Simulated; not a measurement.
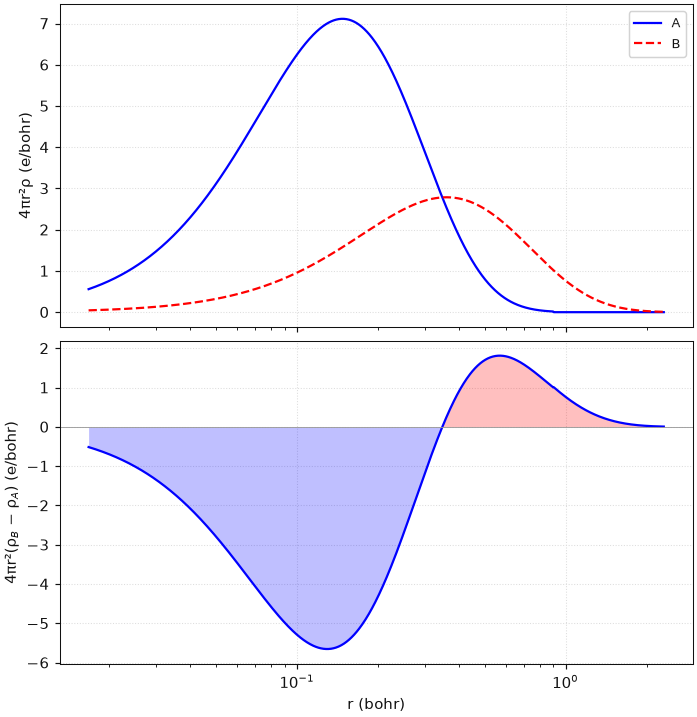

Two nuclei with the same 2 electrons, 1s2, were computed: Li⁺; N⁵⁺. Computed with the in-house radial solver: non-relativistic Kohn-Sham, PBE, spin-unpolarised, spherical densities, point nucleus.

The plot shows both radial densities and the radial density of run B less that of run A; on the logarithmic r axis, areas aren't charges.

### Which run is A and which is B? Where does the charge move?

A is N⁵⁺; B is Li⁺. B holds 1.1 electrons more than A where the difference is positive (most at r = 0.57 bohr) and 1.1 electrons fewer where it is negative (most at r = 0.13 bohr), with no net change. The larger nuclear charge draws every shell in.

Of two timed runs behind this, the shorter needed 0.29 s of wall time and the longer 0.32 s, on one thread (processor not recorded).
